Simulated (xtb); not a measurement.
Geometry relaxation, with input and output: GeH$_{3}$O$_{3}$F (part 1 of 4)

The run: geometry relaxation of GeH$_{3}$O$_{3}$F, SMILES [OH][Ge]([OH])([OH])[F]. Method and program: GFN1-xTB (xtb 6.7.1 later snapshot).

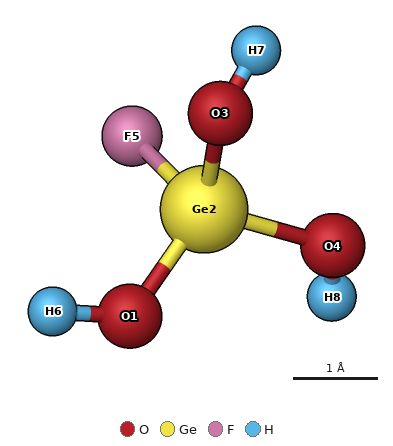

Figure 1. The starting structure (ball-and-stick view, seen at a tilt; atoms are numbered from 1 in the order of the input). Sticks mark near contacts. Bond lengths as drawn: F–Ge 1.82 Å, Ge–O 1.63 to 1.75 Å and H–O 0.83 to 1.00 Å.

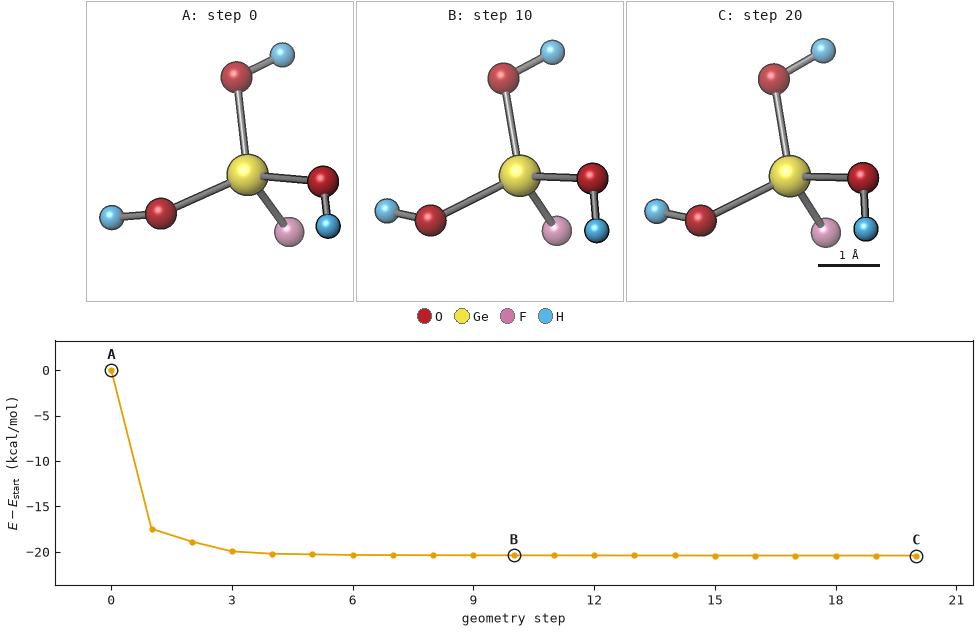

Figure 2. Frames of the relaxation (ball-and-stick view, seen at a tilt) above the curves, on which the letters mark them (steps are counted from 0).

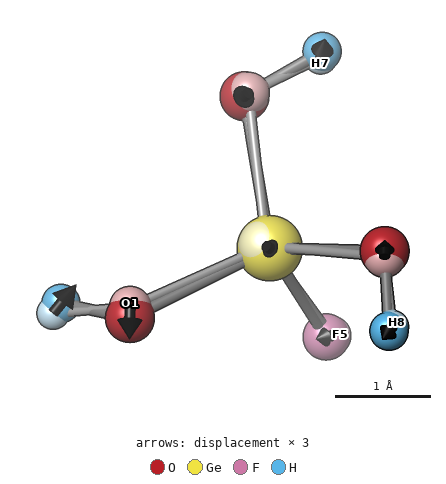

Figure 3. Start (faint) and end (solid) with the displacements as black arrows, magnified 3 times (ball-and-stick view, seen at a tilt). The two geometries are laid on each other by the best rigid fit. The atom that moves furthest after the best rigid fit is H6 (0.13 Å). By element the largest moves are H 0.13 Å, O 0.12 Å, F 0.07 Å, Ge 0.07 Å. Among the contacts that change: O4–H8 0.829 → 0.957 Å, Ge2–F5 1.822 → 1.715 Å, O1–Ge2 1.632 → 1.728 Å, O3–H7 0.902 → 0.957 Å. Among the angles that change: Ge2–O1–H6 124.9° → 112.6°, Ge2–O4–H8 116.4° → 112.7°, O4–Ge2–F5 103.6° → 107.0°. Over 20 geometry steps the energy falls by 20.4 kcal/mol. (Atoms are counted from 1 in the order of the input.)

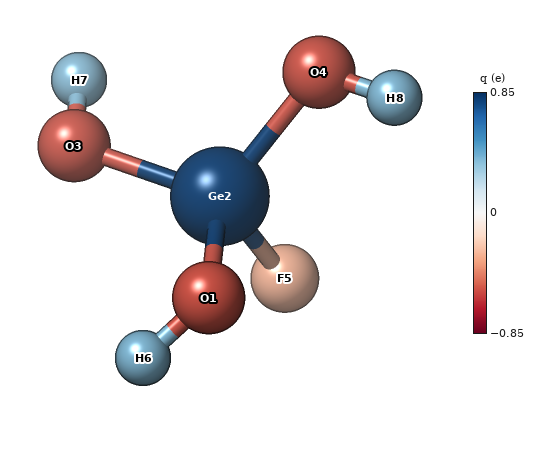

Figure 4. Mulliken charges, as the colour of each atom (ball-and-stick view, seen at a tilt; atoms are numbered from 1 in the order of the input). By element: O −0.53, Ge +0.81, F −0.31 and H +0.37 e.

The input that produced these results follows, with the program's output.

### Input (mol.coord)
```
$coord
     -2.311853146345      1.687884477254      1.210615247219  o
     -0.068540366540     -0.000396842486     -0.064685325246  ge
      2.789368040776      0.545904082882      1.371015200677  o
     -0.742681264239     -3.236930776133     -0.217356298854  o
      0.341511305242      0.896826224225     -3.363334556609  f
     -2.288722898579      3.577553910097      1.375399365286  h
      4.105411108488     -0.254432725420      0.641448635743  h
     -2.165474960731     -3.627253707174     -0.745270189030  h
$end
```

### File xtb.inp
```
$opt
   hessian=lindh
$end
```

Launch command:
```bash
xtb --uhf 0 --gfn 1 --opt tight --input xtb.inp -- mol.coord | tee out.txt
```

### Log
```
* xtb version 6.7.1
   ID    Z sym.   atoms
    1    8 o      1, 3, 4
    2   32 ge     2
    3    9 f      5
    4    1 h      6-8

           -------------------------------------------------
          |                Calculation Setup                |
           -------------------------------------------------

          program call               : xtb --uhf 0 --gfn 1 --opt tight --input xtb.inp -- mol.coord
          coordinate file            : mol.coord
          omp threads                :                     1

           -------------------------------------------------
          |                 G F N 1 - x T B                 |
           -------------------------------------------------

      * Hamiltonian:
        H0-scaling (s, p, d)           1.850000    2.250000    2.000000
        zeta-weighting                 0.000000
      * Dispersion:
        s8                             2.400000
        a1                             0.630000
        a2                             5.000000
        s9                             0.000000
      * Repulsion:
        kExp                           1.500000
        rExp                           1.000000
      * Coulomb:
        alpha                          2.000000
        third order                    atomic
        anisotropic                    false
      * Halogen bond correction:
        rad-scale                      1.300000
        damping                        0.440000

          ...................................................
          :                      SETUP                      :
          :.................................................:
          :  # basis functions                  32          :
          :  # atomic orbitals                  31          :
          :  # shells                           17          :
          :  # electrons                        32          :
          :  # halogen bonds                     0          :
          :  max. iterations                   250          :
          :  Hamiltonian                  GFN1-xTB          :
          :  restarted?                      false          :
          :  GBSA solvation                  false          :
          :  PC potential                    false          :
          :  electronic temp.          300.0000000     K    :
          :  accuracy                    1.0000000          :
          :  -> integral cutoff          0.2500000E+02      :
          :  -> integral neglect         0.1000000E-07      :
          :  -> SCF convergence          0.1000000E-05 Eh   :
          :  -> wf. convergence          0.2000000E-04 e    :
          :  Broyden damping             0.4000000          :
          :  net charge                          0          :
          :  unpaired electrons                  0          :
          ...................................................

 iter      E             dE          RMSdq      gap      omega  full diag
   1    -22.5322282 -0.225322E+02  0.617E+00    7.75       0.0  T
   2    -22.2828260  0.249402E+00  0.513E+00    8.83       1.0  T
   3    -22.4639553 -0.181129E+00  0.349E+00    7.08       1.0  T
   4    -22.6770646 -0.213109E+00  0.574E-01    8.00       1.0  T
   5    -22.6849758 -0.791118E-02  0.165E-01    7.74       1.0  T
   6    -22.6849910 -0.152233E-04  0.631E-02    7.75       1.0  T
   7    -22.6849929 -0.189703E-05  0.340E-02    7.76       1.0  T
   8    -22.6850161 -0.232512E-04  0.962E-03    7.75       3.7  T
   9    -22.6850183 -0.214423E-05  0.117E-03    7.75      30.3  T
  10    -22.6850183 -0.308602E-07  0.924E-05    7.75     382.7  T
  11    -22.6850183 -0.196280E-09  0.519E-06    7.75    6814.4  T

   *** convergence criteria satisfied after 11 iterations ***

         #    Occupation            Energy/Eh            Energy/eV
      -------------------------------------------------------------
         1        2.0000           -0.7940774             -21.6079
       ...           ...                  ...                  ...
        10        2.0000           -0.5491198             -14.9423
        11        2.0000           -0.5407369             -14.7142
        12        2.0000           -0.5323484             -14.4859
        13        2.0000           -0.5256821             -14.3045
        14        2.0000           -0.4956150             -13.4864
        15        2.0000           -0.4911666             -13.3653
        16        2.0000           -0.4905438             -13.3484 (HOMO)
        17                         -0.2058644              -5.6019 (LUMO)
        18                         -0.1732111              -4.7133
        19                         -0.1566693              -4.2632
        20                         -0.1398319              -3.8050
        21                         -0.1381614              -3.7596
       ...                                ...                  ...
        31                          0.8544014              23.2494
      -------------------------------------------------------------
                  HL-Gap            0.2846794 Eh            7.7465 eV
             Fermi-level           -0.3482041 Eh           -9.4751 eV

 SCC (total)                   0 d,  0 h,  0 min,  0.004 sec
 SCC setup                      ...        0 min,  0.000 sec (  1.188%)
 Dispersion                     ...        0 min,  0.000 sec (  0.554%)
 classical contributions        ...        0 min,  0.000 sec (  0.108%)
 integral evaluation            ...        0 min,  0.001 sec ( 22.305%)
 iterations                     ...        0 min,  0.002 sec ( 37.481%)
 molecular gradient             ...        0 min,  0.002 sec ( 35.764%)
 printout                       ...        0 min,  0.000 sec (  2.403%)

         :::::::::::::::::::::::::::::::::::::::::::::::::::::
         ::                     SUMMARY                     ::
         :::::::::::::::::::::::::::::::::::::::::::::::::::::
         :: total energy             -22.549909602678 Eh    ::
         :: gradient norm              0.313789422206 Eh/a0 ::
         :: HOMO-LUMO gap              7.746521567636 eV    ::
         ::.................................................::
         :: SCC energy               -22.685018308376 Eh    ::
         :: -> electrostatic           0.153460304609 Eh    ::
         :: repulsion energy           0.137008131552 Eh    ::
         :: dispersion energy         -0.001899425854 Eh    ::
         :: halogen bond corr.         0.000000000000 Eh    ::
         :: add. restraining           0.000000000000 Eh    ::
         :: total charge              -0.000000000000 e     ::
         :::::::::::::::::::::::::::::::::::::::::::::::::::::

      -----------------------------------------------------------
     |                   =====================                   |
     |                        A N C O P T                        |
     |                   =====================                   |
     |               Approximate Normal Coordinate               |
     |                Rational Function Optimizer                |
      -----------------------------------------------------------

          ...................................................
          :                      SETUP                      :
          :.................................................:
          :   optimization level             tight          :
          :   max. optcycles                   200          :
          :   ANC micro-cycles                  20          :
          :   degrees of freedom                18          :
          :.................................................:
          :   RF solver                   davidson          :
          :   write xtbopt.log                true          :
          :   linear?                        false          :
          :   energy convergence         0.1000000E-05 Eh   :
          :   grad. convergence          0.8000000E-03 Eh/α :
          :   maximum RF displ.          1.0000000          :
          :   Hlow (freq-cutoff)         0.1000000E-01      :
          :   Hmax (freq-cutoff)         5.0000000          :
          :   S6 in model hess.         20.0000000          :
          ...................................................

generating ANC from exact Hessian ...
Using Lindh-Hessian (2007)
 Shifting diagonal of input Hessian by    3.7186583953533149E-003
 Lowest  eigenvalues of input Hessian
    0.000000    0.000000    0.000000    0.000000    0.000000    0.000000
    0.010000    0.039686    0.045085    0.053872    0.061274    0.120633
    0.153682    0.157616    0.202497    0.321993    0.399527    0.695193
 Highest eigenvalues
    1.115559    1.391745    1.408845    1.676657    1.960884    2.013235

........................................................................
.............................. CYCLE    1 ..............................
........................................................................

 iter      E             dE          RMSdq      gap      omega  full diag
   1    -22.6850183 -0.226850E+02  0.148E-06    7.75       0.0  T
   2    -22.6850183  0.124345E-12  0.216E-06    7.75   16364.1  T
   3    -22.6850183 -0.174083E-12  0.392E-07    7.75   90079.4  T
     SCC iter.                  ...        0 min,  0.001 sec
     gradient                   ...        0 min,  0.002 sec
 * total energy  :   -22.5499096 Eh     change       -0.3019807E-12 Eh
   gradient norm :     0.3137894 Eh/α   predicted     0.0000000E+00 (-100.00%)
   displ. norm   :     0.1963814 α      lambda       -0.5489974E-01
   maximum displ.:     0.1143589 α      in ANC's #18, #16, #15, ...

........................................................................
.............................. CYCLE    2 ..............................
........................................................................

 iter      E             dE          RMSdq      gap      omega  full diag
   1    -22.6661884 -0.226662E+02  0.279E-01    7.80       0.0  T
   2    -22.6662967 -0.108370E-03  0.123E-01    7.87       1.0  T
   3    -22.6657615  0.535215E-03  0.183E-01    7.80       1.0  T
   4    -22.6666364 -0.874858E-03  0.422E-02    7.85       1.0  T
   5    -22.6666367 -0.262852E-06  0.615E-03    7.85       5.7  T
   6    -22.6666372 -0.587774E-06  0.690E-04    7.85      51.2  T
   7    -22.6666372 -0.177031E-08  0.238E-04    7.85     148.6  T
   8    -22.6666372 -0.481009E-09  0.112E-05    7.85    3145.4  T
   9    -22.6666372  0.362377E-12  0.923E-06    7.85    3830.2  T
     SCC iter.                  ...        0 min,  0.001 sec
     gradient                   ...        0 min,  0.002 sec
 * total energy  :   -22.5777345 Eh     change       -0.2782485E-01 Eh
   gradient norm :     0.0609437 Eh/α   predicted    -0.2850849E-01 (   2.46%)
   displ. norm   :     0.0753618 α      lambda       -0.2956425E-02
   maximum displ.:     0.0453183 α      in ANC's #6, #18, #10, ...

........................................................................
.............................. CYCLE    3 ..............................
........................................................................

 iter      E             dE          RMSdq      gap      omega  full diag
   1    -22.6654023 -0.226654E+02  0.613E-02    7.90       0.0  T
   2    -22.6654363 -0.340183E-04  0.354E-02    7.97       1.0  T
   3    -22.6654411 -0.477440E-05  0.324E-02    7.95       1.1  T
   4    -22.6654704 -0.293016E-04  0.871E-03    7.95       4.1  T
   5    -22.6654704 -0.233554E-07  0.863E-04    7.95      41.0  T
   6    -22.6654704 -0.964647E-09  0.271E-04    7.95     130.5  T
   7    -22.6654704 -0.129962E-09  0.326E-05    7.95    1085.1  T
   8    -22.6654704 -0.176570E-10  0.839E-06    7.95    4215.0  T
     SCC iter.                  ...        0 min,  0.001 sec
     gradient                   ...        0 min,  0.002 sec
 * total energy  :   -22.5799695 Eh     change       -0.2235020E-02 Eh
   gradient norm :     0.0348397 Eh/α   predicted    -0.1486609E-02 ( -33.49%)
   displ. norm   :     0.1458571 α      lambda       -0.2655609E-02
   maximum displ.:     0.0822569 α      in ANC's #1, #6, #18, ...

........................................................................
.............................. CYCLE    4 ..............................
........................................................................

 iter      E             dE          RMSdq      gap      omega  full diag
   1    -22.6622327 -0.226622E+02  0.817E-02    8.04       0.0  T
   2    -22.6623174 -0.847795E-04  0.537E-02    8.15       1.0  T
   3    -22.6623336 -0.161339E-04  0.450E-02    8.13       1.0  T
   4    -22.6623743 -0.407183E-04  0.196E-02    8.14       1.8  T
   5    -22.6623747 -0.400825E-06  0.175E-03    8.14      20.3  T
   6    -22.6623747 -0.105490E-07  0.495E-04    8.14      71.4  T
   7    -22.6623747 -0.105812E-08  0.108E-04    8.14     327.9  T
   8    -22.6623747 -0.195303E-09  0.146E-05    8.14    2421.8  T
     SCC iter.                  ...        0 min,  0.001 sec
     gradient                   ...        0 min,  0.002 sec
 * total energy  :   -22.5816866 Eh     change       -0.1717100E-02 Eh
   gradient norm :     0.0199410 Eh/α   predicted    -0.1356050E-02 ( -21.03%)
   displ. norm   :     0.0957065 α      lambda       -0.6625484E-03
   maximum displ.:     0.0627778 α      in ANC's #1, #7, #6, ...

........................................................................
.............................. CYCLE    5 ..............................
........................................................................
```

Time and hardware: the xtb run behind this (8 atoms in its input) took 0.09 s (wall time) on one thread of Arm Neoverse V2. The host was shared with other jobs, which can slow a run.
